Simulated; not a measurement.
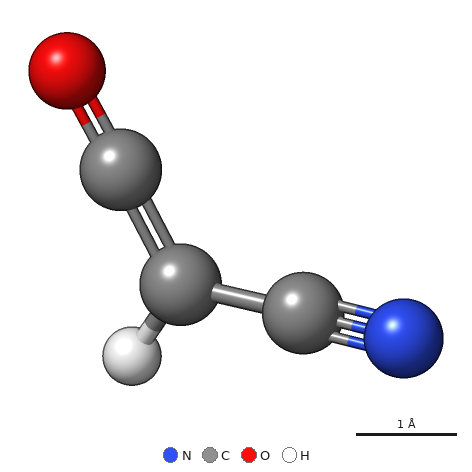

Ball-and-stick drawing of a structure. Double and triple bonds are drawn as two and three sticks.

Question: Count the atoms of each element.

Answer: C₃HNO, 6 atoms: 3 carbon, 1 hydrogen, 1 nitrogen and 1 oxygen.

Question: Which point group does it belong to?

Answer: Cs.

The parts below concern this one geometry. Atoms keep their numbers from picture to picture. The computed structure is the end point of a PBE0-D4/def2-TZVP optimisation.

## Geometry

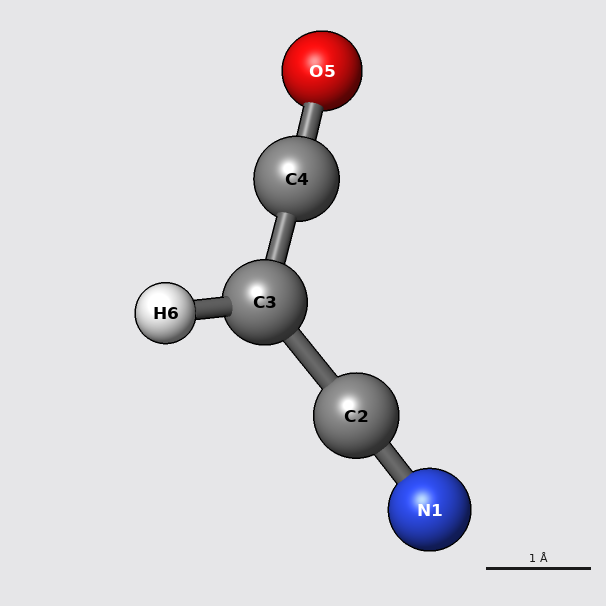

Numbered structure.

Which atoms are bonded, and how long are the bonds?

```tsv
bond	length (Å)	order
N1–C2	1.153	triple
C2–C3	1.409	single
C3–C4	1.322	double
C3–H6	1.083	single
C4–O5	1.147	double
```

## Levels of theory compared

Program: an electronic-structure code.

Tabulate HOMO energy (eV), dipole (D), vertical IP (eV) at these levels: B3LYP-D4/def2-TZVPP; PBE-D4/def2-TZVPP; r2SCAN-D4/def2-TZVPP; ωB97M-V/def2-TZVPP.

| level | HOMO energy (eV) | dipole (D) | vertical IP (eV) |
| --- | --- | --- | --- |
| B3LYP-D4/def2-TZVPP | −7.68 | 3.71 | 10.22 |
| PBE-D4/def2-TZVPP | −6.69 | 3.69 | 10.07 |
| r2SCAN-D4/def2-TZVPP | −6.93 | 3.77 | 10.07 |
| ωB97M-V/def2-TZVPP | −10.00 | 3.72 | 10.22 |

## Thermal motion

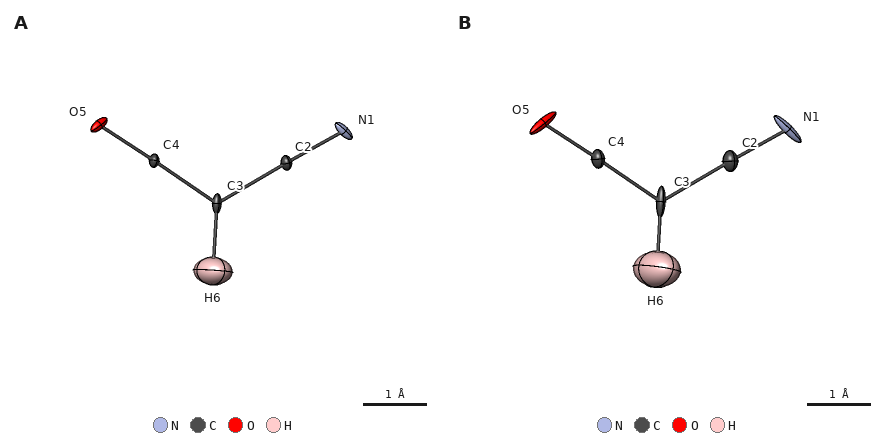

Displacement ellipsoids at the 50 % level, scaled by 1.5, from the internal vibrations of the free molecule (harmonic, no overall translation or rotation; no half-axis is drawn under 0.075 Å). Vibrations computed with RKS PBE0-D4/def2-TZVP. One panel is for 200 K, the other for 600 K.

Question: Which panel is for 600 K?

Answer: B.

Question: How much does the mean-square displacement of N1 grow, and why?

Answer: U_eq goes from 0.0027 to 0.0068 Å², a factor of 2.5. Modes below kT (417 cm⁻¹ at 600 K) grow about in proportion to T, and the lowest lies at 144 cm⁻¹; the mean-square amplitude of a mode is its zero-point value times coth(ħω/2kT), which comes close to 1 only above about 3kT.

## Charges

The questions are on Mulliken charges. Properties computed with RKS PBE-D4/def2-TZVPP.

Question: Which atom carries the highest charge (most positive or least negative)?

Answer: C4 (0.16 e).

Question: And the lowest?

Answer: C2 (−0.31 e).

Give the Mulliken charges atom by atom.

```
atom  value (e)
  N1       0.06
  C2      −0.31
  C3      −0.01
  C4       0.16
  O5      −0.04
  H6       0.14
```

Mulliken values depend strongly on the basis set and can even reverse the polarity of a bond.

Cost: 10 timed runs behind this (inputs of 6 atoms) took 1 to 32 s of wall time each (median 2.6 s), on 4 threads of Arm Neoverse V1. Among them: PBE-D4/def2-TZVPP single point, 1 s; PBE-D4/def2-TZVPP, 1.7 s; B3LYP-D4/def2-TZVPP, 2 s; r2SCAN-D4/def2-TZVPP, 3.2 s; wB97M-V/def2-TZVPP, 6 s; PBE0-D4/def2-TZVP vibrational analysis, 32 s. Launch command: `dft run in.yaml --threads 4 --pin off --events-out ev --progress --plain --max-ram 10444MiB`. Each time covers all that its run computed. The hosts were shared, and the program was a development build.
